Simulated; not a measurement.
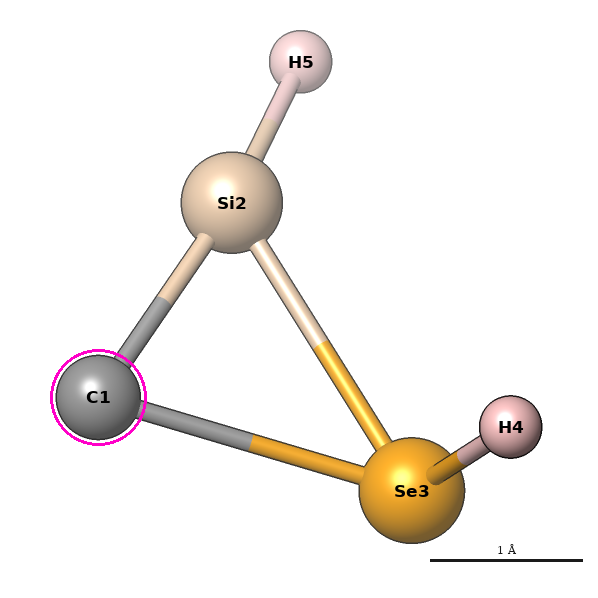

Orthographic view. Distant atoms are faded towards the background colour. The geometry was computed by an optimisation with PBE0-D4/def2-TZVP. No frequency run is at hand to confirm it as a minimum.

Name the neighbours of the circled atom.

Answer. The circled atom is C1; it is bonded to Si2, Se3.

Which atom is nearest the viewer?

Answer. H4, 1.4 Å in front of the mean position.

Which atom is farthest from the viewer?

Answer. H5, 1.5 Å behind the mean position.

Which two atoms are farthest apart in space?

Answer. H4 and H5, 3.99 Å.

The PBE0-D4/def2-TZVP run behind this (5 atoms in its input) took 26 s of wall time on 2 threads of Arm Neoverse V1. The host was shared with other jobs. The program was a development build.
